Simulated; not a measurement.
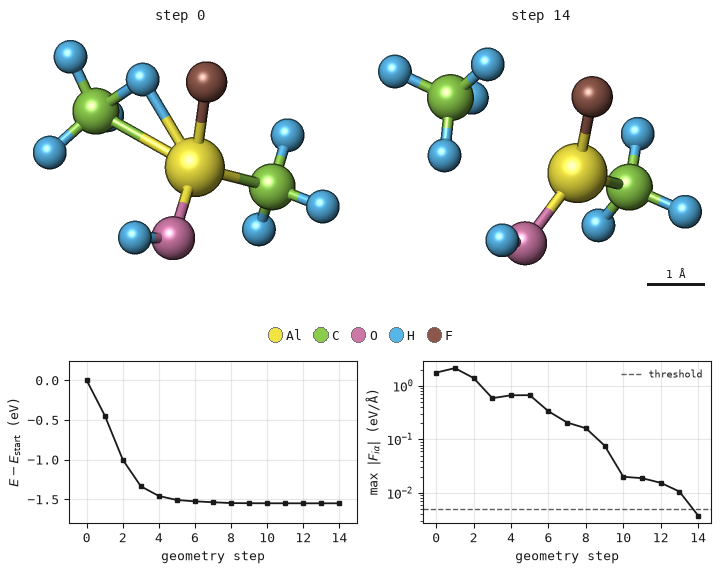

First and last geometry of a relaxation of C$_{2}$H$_{8}$AlFO (started from a transition state, displaced along its imaginary mode), with the history of the run. A ball-and-stick model, seen from a free direction.

These are results of an electronic-structure code, RKS PBE0-D4/def2-TZVP, not measurements. Settings: force threshold 0.005 eV/Å; at most 200 steps.

### Did the run converge, and what did it change?

It converged. Over 14 geometry steps the energy falls by 1.548 eV. Largest force component: 1.8 eV/Å at the start, 0.0038 eV/Å at the end. An H atom moves most after the best rigid fit: 0.76 Å. By element the largest moves are H 0.76 Å, F 0.74 Å, Al 0.58 Å, C 0.33 Å, O 0.17 Å. Near-neighbour distances that change, for instance: Al–C 2.162 → 2.964 Å, Al–H 1.810 → 2.609 Å, C–H 1.292 → 1.094 Å, Al–F 1.726 → 1.658 Å. Bonds break, among them: Al–C (2.16 → 2.96 Å), Al–H (1.81 → 2.61 Å). Bond angles that change, for instance: H–C–H 77.8° → 107.7°, H–C–H 128.0° → 111.8°, H–C–H 121.7° → 109.9°.

Cost: the PBE0-D4/def2-TZVP run behind this (13 atoms in its input) took 55 s on 8 threads of Intel Xeon at 2.5 GHz. The command was `dft run in.yaml --threads 8 --pin off --events-out ev --progress --plain --max-ram 19148MiB`. The host was shared, so the time is rough. The program was a development build.
